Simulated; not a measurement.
# 1T-SbSeI bilayer: electron bands

1T-SbSeI bilayer, a = 4.100 Å in the plane. These bands were taken from a PBE calculation by the program (a plane-wave cutoff of 420 eV and 12 × 12 × 1 k-points). Zero is the top of the valence band.

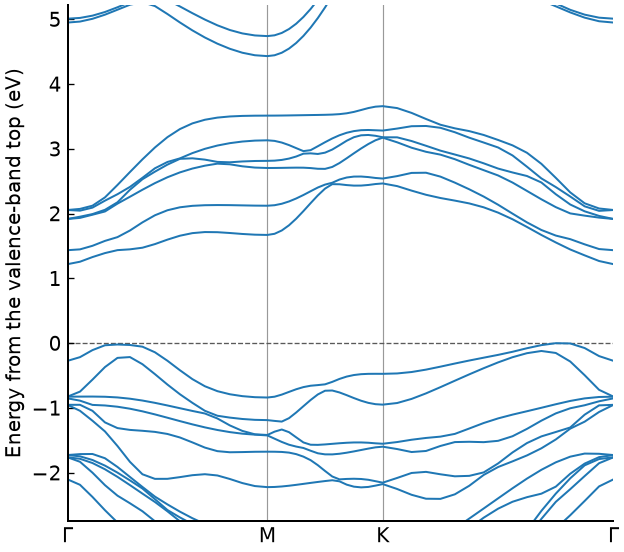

Along this path the valence-band top lies between Γ and K (about 25 % of the way from Γ) and the conduction-band bottom at Γ. That makes an indirect gap of 1.22 eV. Vertical transitions start at 1.42 eV, between Γ and M (about 19 % of the way from Γ). PBE as a rule gives too small a gap, so the measured one is probably larger. Spin–orbit coupling is left out.

| point | highest filled (eV) | lowest empty (eV) | difference (eV) |
| --- | --- | --- | --- |
| Γ | −0.27 | 1.22 | 1.49 |
| M | −0.84 | 1.67 | 2.51 |
| K | −0.47 | 2.47 | 2.94 |

The run (SCF, bands and DOS, PBE-D3(BJ), SbSeI, 6 atoms, k-mesh 12×12×1, cutoff 420 eV) took 20 s on 4 threads of Intel Xeon 6975P-C (Granite Rapids), shared host.
